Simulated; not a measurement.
Input file:

```
crystal:
  lattice:
    - [4.4860080493, 0.0, 0.0]
    - [-2.2430040246, 3.8849969323, 0.0]
    - [0.0, 0.0, 6.9650188548]
  atoms:
    - { symbol: Na, position: [0.3333333333, 0.6666666667, 0.8489521543] }
    - { symbol: Na, position: [0.6666666667, 0.3333333333, 0.1510478457] }
    - { symbol: Ta, position: [0.3333333333, 0.6666666667, 0.4069137261] }
    - { symbol: Ta, position: [0.6666666667, 0.3333333333, 0.5930862739] }
    - { symbol: Al, position: [0.0, 0.0, 0.0] }
    - { symbol: Si, position: [0.0, 0.0, 0.5] }
basis:
  ecutwfc: 420
kpoints:
  mp_grid: { grid: [12, 12, 6] }
  band_path:
    path:
      - [[0.0, 0.0, 0.0], [0.5, 0.0, 0.0], [0.33333333, 0.33333333, 0.0], [0.0, 0.0, 0.0], [0.0, 0.0, 0.5], [0.5, 0.0, 0.5], [0.33333333, 0.33333333, 0.5], [0.0, 0.0, 0.5]]
      - [[0.5, 0.0, 0.5], [0.5, 0.0, 0.0]]
      - [[0.33333333, 0.33333333, 0.5], [0.33333333, 0.33333333, 0.0]]
    npoints: 14
hamiltonian:
  xc: pbe
scf:
  occupations: { method: gaussian, width: 0.1 }
  n_extra_bands: 15
output:
  forces: true
  stress: true
  eigenvalues: true
  populations: true
  dos: { projected: true, de: 0.02, nscf_kmesh: { grid: [15, 15, 8] } }
  bader: true
  write_density: true
  write_potential: true
  elf: true
  volumetric_format: npy
```

Launched as:

```sh
dft run input.yaml --threads 1 --pin off --max-ram 2560MiB --backend cpu --events-out ev --progress --plain --runs-dir out
```

Below, planes, directions and counts refer to the conventional cell (a = 4.49 Å, b = 4.49 Å, c = 6.97 Å, α = 90.00°, β = 90.00°, γ = 120.00°).

Space group P-3m1; a cell that goes back to a database of computed crystals (as listed there, or changed since), not necessarily the ambient phase; a generated structure, not necessarily the stable one; computed without spin polarisation.

Level of theory: DFT PBE, scalar-relativistic, plane waves, PAW.

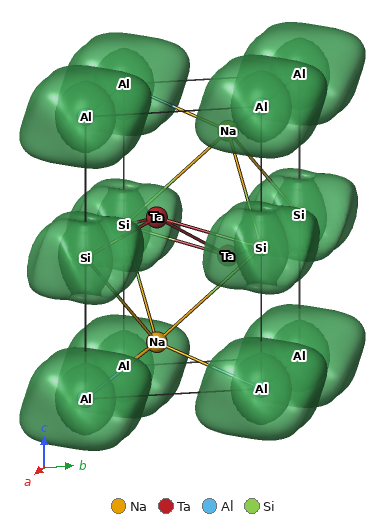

Na2Ta2AlSi. Isosurface of the electron localisation function at 0.6 (green), seen slightly off an axis. Core shells and regions of very low density are left out. Sticks mark near contacts.

In a PAW calculation such maps are meaningful between the atoms, not at the nuclei.

Q: Where are the electrons localised?

A: At this value the surface marks out one region wrapped around Al (its valence shell) and one region wrapped around Si (its valence shell), counted in one cell of 6 atoms. Regions shared between cells count once. Profiles from the grid: Ta–Si (2.67 Å): the ELF peaks at about 0.75 in the valence shell of Si, 0.9 Å from its nucleus, and is about 0.35 at the midpoint. Na–Al (2.80 Å): the ELF peaks at about 0.80 in the valence shell of Al, 1.0 Å from its nucleus, and is about 0.45 at the midpoint.

The PBE single point behind this (6 atoms in its input) took 2.1 min of wall time on one thread of Arm Neoverse V2, with a peak memory of 0.81 GiB. The host was shared with other jobs. The program was a development build.
